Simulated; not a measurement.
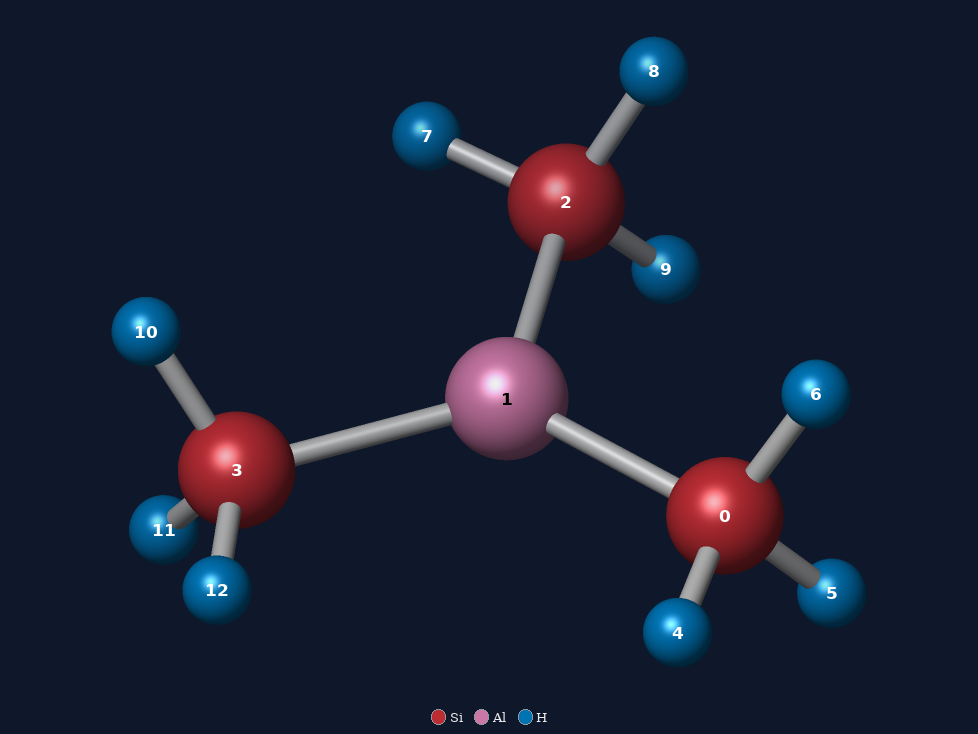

The picture shows the input geometry. Atoms are numbered from 0, in the order of the input.

Input:

```yaml
crystal:
  periodic: [false, false, false]
  atoms:
    - {symbol: Si, position_ang: [-0.719992, 2.076316, -1.109201]}
    - {symbol: Al, position_ang: [-0.033057, -0.025777, -0.033155]}
    - {symbol: Si, position_ang: [1.705417, 0.097625, 1.703220]}
    - {symbol: Si, position_ang: [-1.010434, -2.203548, -0.619669]}
    - {symbol: H, position_ang: [-1.771008, 1.901401, -2.150710]}
    - {symbol: H, position_ang: [-1.248531, 3.029950, -0.090007]}
    - {symbol: H, position_ang: [0.452407, 2.734975, -1.756467]}
    - {symbol: H, position_ang: [2.069589, -1.226384, 2.281841]}
    - {symbol: H, position_ang: [2.951462, 0.706365, 1.151693]}
    - {symbol: H, position_ang: [1.253787, 0.970609, 2.826492]}
    - {symbol: H, position_ang: [0.056433, -3.136022, -1.088636]}
    - {symbol: H, position_ang: [-1.635762, -2.826572, 0.583873]}
    - {symbol: H, position_ang: [-2.050109, -2.133539, -1.684471]}
basis:
  gaussian: {orbitals: "6-31G*"}
hamiltonian: {xc: {name: PBE}, dispersion: d4}
md: {timestep: 1 fs, n_steps: 50, ensemble: nvt_nose_hoover, temperature: 1000, initial_velocities: maxwell_boltzmann, seed: 839}
```

It was started with:

```sh
dft run in.yaml --threads 4 --pin off --events-out ev --progress --plain --max-ram 10444MiB
```

Output (its end):

```
mean field -30356.98508283 eV, -1115.5986250904 hartree, gradient 1.5e-5 eV, S^2 0.000000; 0 other end points of the search recorded, 0 dependent functions left out
the calculation of the forces begins
reference -30356.98513711 eV, -1115.5986270851 hartree; 32, 32 occupied and 62, 62 virtual orbitals, 1226 factors
md step    48: t =    48.00 fs  T =   830.9 K  F+E_penalty+E_count = -30357.26475637 eV  E_kin = 1.181439 eV  conserved = -30356.16195897 eV  (25 SCF iters, 3 dispersion substeps)
these checks for a lower state are left out or cut short: starts, cluster_reference, orbital_swaps, neighbouring_geometries, increment
1226 factors; their error is unknown
mean field -30356.80317186 eV, -1115.5919399856 hartree, gradient 1.5e-5 eV, S^2 0.000000; 0 other end points of the search recorded, 0 dependent functions left out
the calculation of the forces begins
reference -30356.80322604 eV, -1115.5919419769 hartree; 32, 32 occupied and 62, 62 virtual orbitals, 1226 factors
md step    49: t =    49.00 fs  T =   711.6 K  F+E_penalty+E_count = -30357.08350203 eV  E_kin = 1.011785 eV  conserved = -30356.15445334 eV  (25 SCF iters, 3 dispersion substeps)
these checks for a lower state are left out or cut short: starts, cluster_reference, orbital_swaps, neighbouring_geometries, increment
1226 factors; their error is unknown
mean field -30356.54999058 eV, -1115.5826357450 hartree, gradient 1.5e-5 eV, S^2 0.000000; 0 other end points of the search recorded, 0 dependent functions left out
the calculation of the forces begins
reference -30356.55004470 eV, -1115.5826377340 hartree; 32, 32 occupied and 62, 62 virtual orbitals, 1226 factors
1226 factors; their error is unknown
mean field -30356.54999058 eV, -1115.5826357450 hartree, gradient 1.5e-5 eV, S^2 0.000000; 1 other end points of the search recorded, 0 dependent functions left out
the calculation of the forces begins
reference -30356.55004470 eV, -1115.5826377340 hartree; 32, 32 occupied and 62, 62 virtual orbitals, 1226 factors
md step    50: t =    50.00 fs  T =   545.3 K  F+E_penalty+E_count = -30356.83154362 eV  E_kin = 0.775284 eV  conserved = -30356.14239394 eV  (24 SCF iters, 3 dispersion substeps)
Total energy: -30356.83159775 eV, -1115.5929846178 hartree
Atom 0 at    -0.800165     2.213318    -1.144222 Å, force    -1.104444     0.056508     0.310879 eV/Å
Atom 1 at    -0.172963     0.071647     0.027962 Å, force     0.187299     0.363338     0.000420 eV/Å
Atom 2 at     1.730953    -0.047249     1.692654 Å, force    -0.738913     1.556262     1.354630 eV/Å
Atom 3 at    -0.845137    -2.257050    -0.626000 Å, force     1.225524     1.825182    -0.145756 eV/Å
Atom 4 at    -2.319688     2.313216    -1.638637 Å, force     1.304868    -0.134411     0.257918 eV/Å
Atom 5 at    -0.513342     3.555817    -0.427102 Å, force     0.004811    -0.669055    -0.339202 eV/Å
Atom 6 at     0.137419     2.030349    -2.312642 Å, force    -0.103102     0.280679    -0.165519 eV/Å
Atom 7 at     1.161987    -0.404038     3.133805 Å, force     0.482039    -0.151664    -1.095128 eV/Å
Atom 8 at     2.594504    -1.025937     1.053940 Å, force     0.649782    -0.895207    -0.042838 eV/Å
Atom 9 at     2.664132     1.174494     2.061796 Å, force    -0.720736    -0.683055    -0.495523 eV/Å
Atom 10 at     0.096761    -3.158495    -0.044267 Å, force     1.249363    -0.918853     0.555234 eV/Å
Atom 11 at    -2.009214    -2.644132     0.017805 Å, force    -2.382615    -0.481964     1.350472 eV/Å
Atom 12 at    -1.072600    -2.718270    -1.960502 Å, force    -0.053877    -0.147760    -1.545589 eV/Å
Dipole moment:    -0.080445     0.031186    -0.039009 e Å
```

The run converged.

The run behind this (13 atoms in its input) took 49 s of wall time on 4 threads of Arm Neoverse V2. The host was shared, so the time is rough. The program was a development build.
